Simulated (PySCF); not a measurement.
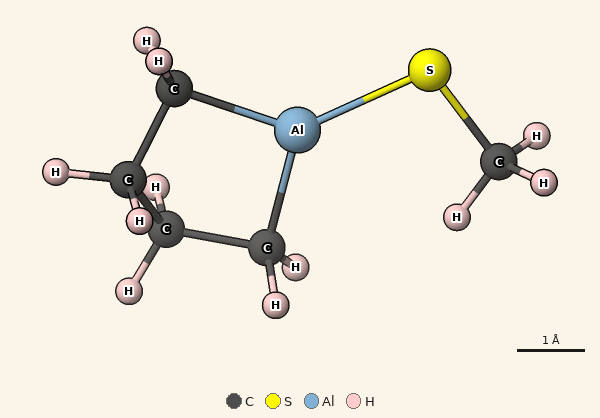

Figure 1. The structure (ball-and-stick view, seen at a tilt). Sticks mark near contacts. Bond lengths as drawn: Al–C 1.99 to 2.00 Å, Al–S 2.20 Å, C–C 1.54 Å, C–H 1.09 to 1.10 Å and C–S 1.84 Å.

Run report: C$_{5}$H$_{11}$AlS, NMR shielding calculation

The run: NMR shielding calculation of C$_{5}$H$_{11}$AlS. Method and program: GIAO PBE0/pcSseg-1 NMR shielding, non-relativistic, gas phase (PySCF 2.14.0).

The geometry comes from this level: GFN2-xTB. Figures and captions count atoms from 1; the log counts them from 0 in places.

### Log
```
coarse grid: 15504 points
cycle   1  E = -837.1470716741  dE =  5.110e-01  |g| = 5.096e-01  |ddm| = 3.743e+00
cycle   2  E = -837.1192328906  dE =  2.784e-02  |g| = 6.150e-01  |ddm| = 1.073e+00
cycle   3  E = -837.2212883097  dE = -1.021e-01  |g| = 5.117e-02  |ddm| = 6.008e-01
cycle   4  E = -837.2218656918  dE = -5.774e-04  |g| = 2.512e-02  |ddm| = 8.787e-02
cycle   5  E = -837.2220298160  dE = -1.641e-04  |g| = 5.016e-03  |ddm| = 3.318e-02
cycle   6  E = -837.2220363434  dE = -6.527e-06  |g| = 1.046e-03  |ddm| = 6.992e-03
final grid: 138768 points
cycle   7  E = -837.2662895017  dE = -3.007e-05  |g| = 9.490e-03  |ddm| = 2.755e-02
cycle   8  E = -837.2662704701  dE =  1.903e-05  |g| = 1.266e-02  |ddm| = 1.892e-02
cycle   9  E = -837.2663128188  dE = -4.235e-05  |g| = 4.885e-04  |ddm| = 1.151e-02
cycle  10  E = -837.2663128824  dE = -6.355e-08  |g| = 1.736e-04  |ddm| = 8.470e-04
cycle  11  E = -837.2663128905  dE = -8.098e-09  |g| = 4.318e-05  |ddm| = 2.501e-04
cycle  12  E = -837.2663128909  dE = -4.634e-10  |g| = 1.095e-05  |ddm| = 5.222e-05
```

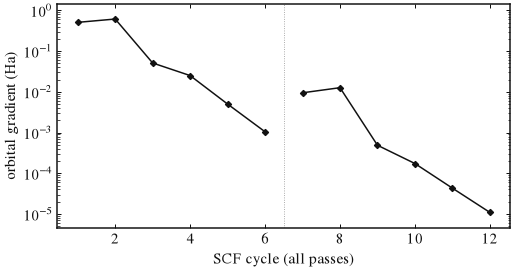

Figure 2. Convergence of the self-consistent field: orbital gradient against the SCF cycle. The dotted line marks the change from a coarse to the final integration grid. The first 6 cycles use a coarse grid, the final grid takes over at cycle 7, and the field converges after 12 cycles in all.

```
converged SCF energy = -837.2663128909

GIAO shielding tensors (ppm)
atom      isotropic    diamagn.    paramagn.     s11        s22        s33       span
  0 C      170.935     250.530     -79.595    158.580    164.336    189.891     31.311
  1 S      605.951    1058.952    -453.002    464.857    675.543    677.452    212.595
  2 Al     272.718     796.230    -523.512    250.064    282.173    285.916     35.852
  3 C      176.755     251.143     -74.388    159.867    174.727    195.670     35.803
  4 C      155.616     248.105     -92.489    148.906    152.304    165.637     16.732
  5 C      154.644     249.279     -94.635    146.527    150.882    166.523     19.996
  6 C      175.537     251.284     -75.747    159.936    174.384    192.291     32.355
  7 H       29.185      28.792       0.394     23.552     26.486     37.518     13.966
  8 H       29.212      28.724       0.488     23.451     26.636     37.550     14.099
  9 H       29.184      31.265      -2.080     22.085     30.471     34.997     12.913
 10 H       30.773      31.256      -0.484     25.824     29.251     37.244     11.420
 11 H       31.343      31.404      -0.060     26.568     29.280     38.182     11.615
 12 H       29.280      29.910      -0.630     23.774     27.757     36.310     12.536
 13 H       30.823      31.332      -0.509     26.306     29.021     37.143     10.837
 14 H       30.781      31.318      -0.537     26.566     28.917     36.859     10.293
 15 H       29.274      29.398      -0.124     23.756     27.623     36.443     12.687
 16 H       30.826      30.123       0.703     26.390     28.343     37.745     11.356
 17 H       31.313      30.558       0.755     26.989     28.494     38.456     11.468
```

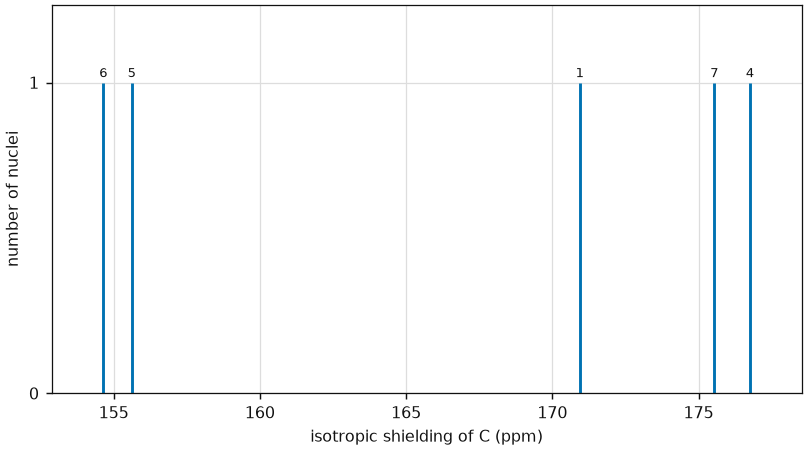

Figure 3. Isotropic shieldings of the carbon nuclei in this fixed geometry, labelled by atom number; shielding grows to the right, so chemical shift grows to the left. The least shielded is C6 (154.6 ppm), the most shielded C4 (176.8 ppm).

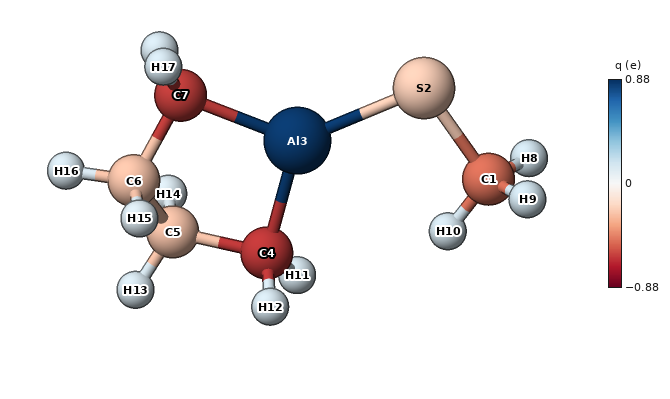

Figure 4. IAO charges, as the colour of each atom (ball-and-stick view, seen at a tilt; atoms are numbered from 1 in the order of the input). By element: C −0.61 to −0.25, S −0.21, Al +0.84 and H +0.12 to +0.16 e.

The run was set up as follows.

### Input file
```
{"job": {"kind": "nmr", "xc": "PBE0", "basis": "pcSseg-1"}, "charge": 0, "multiplicity": 1}
C      3.330303    -0.571779    -0.635753
S      2.767829     1.011871     0.112478
Al     0.605228     0.594091     0.147765
C     -0.379728    -1.023602    -0.485165
C     -1.789286    -0.408208    -0.411596
C     -1.948495     0.466211     0.840509
C     -0.944528     1.635522     0.830364
H      3.810720    -0.344378    -1.582091
H      4.047429    -1.023314     0.042518
H      2.484998    -1.242520    -0.792858
H     -0.207216    -1.428779    -1.487924
H     -0.328281    -1.882383     0.197759
H     -2.560562    -1.184137    -0.415383
H     -1.952948     0.222180    -1.290272
H     -1.766359    -0.160824     1.718295
H     -2.978652     0.828792     0.902861
H     -0.893972     2.101604     1.819593
H     -1.305239     2.415970     0.148069
```

The first line tells a small driver script what to run in PySCF; the rest is the geometry in Å.

Launch command:
```bash
OMP_NUM_THREADS=1 python <driver script> task.json out
```

### Key numbers

```csv
quantity,value
outcome,converged
total energy,−837.266313 hartree
HOMO,−7.04 eV
LUMO,−0.69 eV
dipole moment,1.71 D
"isotropic shielding, C",154.6 to 176.8 ppm
"isotropic shielding, S",606.0 ppm
"isotropic shielding, Al",272.7 ppm
"isotropic shielding, H",29.2 to 31.3 ppm
hardware,"1 CPU thread, shared host"
wall time,17 s
peak memory,0.84 GiB
```

Hardware used: one thread of AMD EPYC 9R45. The machine was shared with other jobs.
